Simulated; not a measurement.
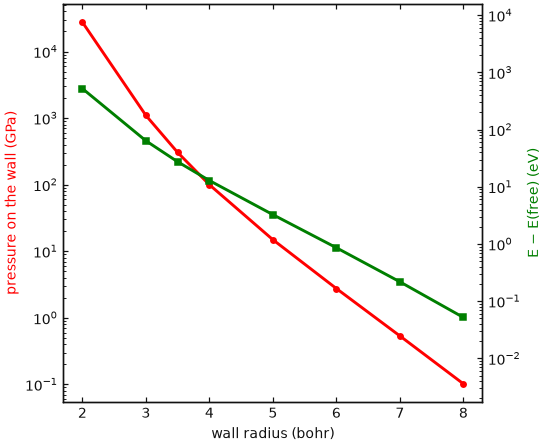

Lr⁺ (Z = 103, 102 electrons) in the configuration [Rn] 5f14 7s2. It is put inside a hard spherical wall of varying radius. The calculation used the in-house radial solver at this level: scalar-relativistic Kohn-Sham, PBE, spin-unpolarised, spherical densities, finite nucleus. The plot shows the pressure on the wall (left axis) and the energy above the free species (right axis).

Q: How do pressure and energy grow as the wall closes in?

A: The pressure grows from 0.10 GPa at 8 bohr through 15 GPa at 5 bohr to 28000 GPa at 2 bohr, and the energy above the free species from 0.0520 eV through 3.26 eV to 521.9 eV. The pressure is −dE/dV with V = 4πR³/3.

Cost: 10 timed runs behind this took 0.18 to 0.22 s of wall time each (median 0.2 s), on one thread (processor not recorded).
